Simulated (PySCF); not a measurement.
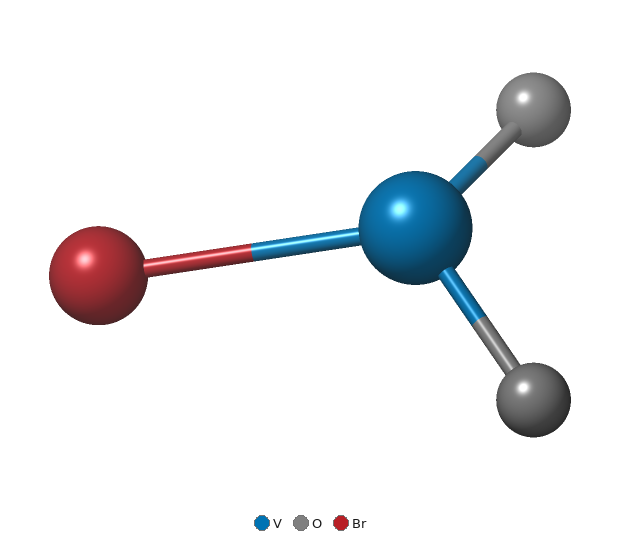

Rendered structure (ball-and-stick style).

The species is neutral and a spin singlet. The geometry was computed by an optimisation with PBE0/def2-SVP.

> Count the atoms of each element.

VBrO2, 4 atoms: 1 vanadium, 1 bromine and 2 oxygen.

> Count the bonded pairs by element.

2 O–V, 1 Br–V. Sticks follow a distance rule.

> What is the point group of this geometry?

Cs.

> How many sets of symmetry-equivalent atoms are there?

3: 1 V, 2 O, 1 Br.

The parts below concern this one geometry. Atoms keep their numbers from picture to picture.

## Shape

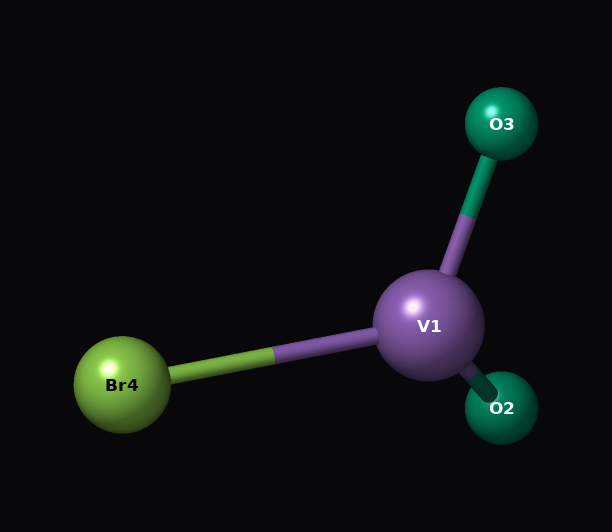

Numbered structure.

Estimate the angles O2–V1–O3, O2–V1–Br4.

```json
{"angle": "O2–V1–O3", "degrees": "109.1"}
{"angle": "O2–V1–Br4", "degrees": "118.0"}
```

## Electronic properties

Method: RKS-based PBE0, V def2-SVP, O def2-SVP, Br def2-SVP; non-relativistic; density fitting (PySCF 2.14.0).

> What is the ideal-gas entropy at 298 K (rigid rotor, harmonic)?

317.9 J/(mol K).

> What is the HOMO energy (Kohn–Sham orbital)?

−8.63 eV.

> Give the harmonic zero-point energy at this level.

20.0 kJ/mol.

> What is the mean static polarisability?

43.7 bohr³.

## Vibrations

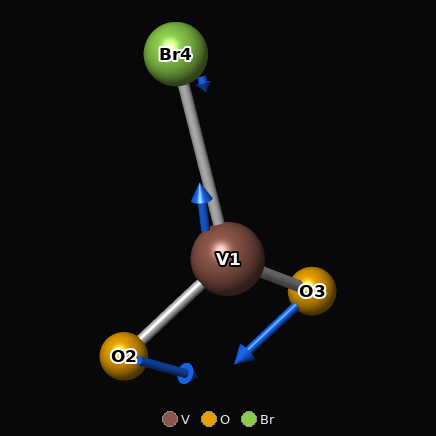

The arrows show one normal mode. Harmonic vibrations computed with RKS-based PBE0, V def2-SVP, O def2-SVP, Br def2-SVP; non-relativistic; density fitting (PySCF 2.14.0) at a stationary point of the same level.

> At what wavenumber does it lie?

466 cm⁻¹, symmetry a' in Cs, infrared intensity 14 km/mol; it is mode 4 of 6 counted from the lowest.

## Bond orders

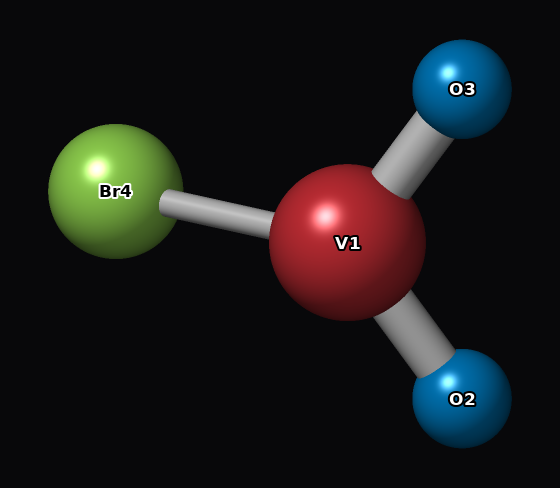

The thickness of each stick grows with its Mayer bond order. Level of theory: PBE0/def2-SVP (PySCF 2.14.0).

List the Mayer bond orders of V1–O2, V1–Br4 (one bond of each equivalent set).

| bond | Mayer order | length (Å) |
| --- | --- | --- |
| V1–O2 | 2.15 | 1.555 |
| V1–Br4 | 1.14 | 2.328 |

The search tried a few shapes and spins; others may lie lower.

Run time: the PySCF run behind this (4 atoms in its input) took 75 s (wall time) on 2 threads of Arm Neoverse N1. The host was shared with other jobs, which can slow a run.
